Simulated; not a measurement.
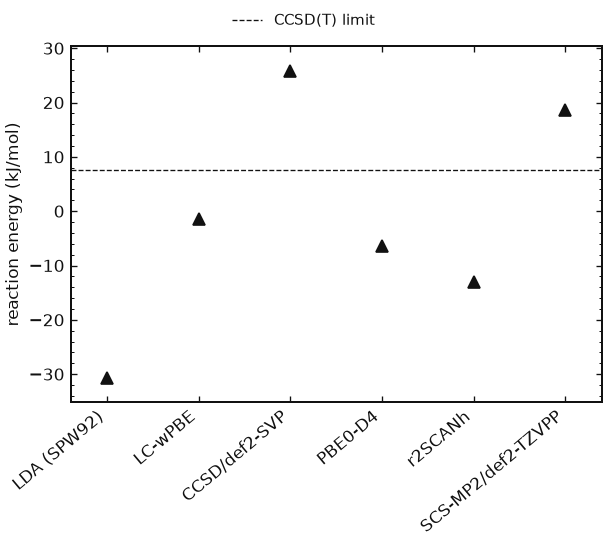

Electronic reaction energy of CHClF₂ (FC(F)Cl) + Cl ([Cl]) [doublet] → CClF₂ (F[C](F)Cl) [doublet] + HCl (Cl) (SMILES in brackets) at several levels (functionals in def2-TZVPP unless a basis is named), isolated molecules at PBE0-D4 triple-zeta geometries, minima by their frequencies, no zero-point or thermal terms. The line is frozen-core CCSD(T) at the basis limit (MP2 extrapolated from triple and quadruple zeta, plus CCSD(T) less MP2 in a smaller set). No dispersion term is added to LC-wPBE and r2SCANh. The distance of CCSD/def2-SVP and SCS-MP2/def2-TZVPP to the limit includes basis error. The limit lies 5.0 kJ/mol from CCSD(T)/def2-TZVPP, so the line itself is uncertain by a part of that.

What do zero-point energy and temperature add?

Answer. Zero-point change −16.2 kJ/mol; at 298.15 K and 1 bar the CCSD(T) limit plus thermal terms gives an enthalpy of reaction of −6.3 and a free energy of −13.3 kJ/mol (harmonic PBE0-D4 modes, ideal gas).

Give the values.

Answer.
```csv
level,kJ/mol,less CCSD(T) limit
LDA (SPW92),−30.7,−38.2
LC-wPBE,−1.4,−8.9
CCSD/def2-SVP,25.9,18.3
PBE0-D4,−6.3,−13.9
r2SCANh,−13.1,−20.6
SCS-MP2/def2-TZVPP,18.6,11.1
CCSD(T) limit,7.5,0.0
```
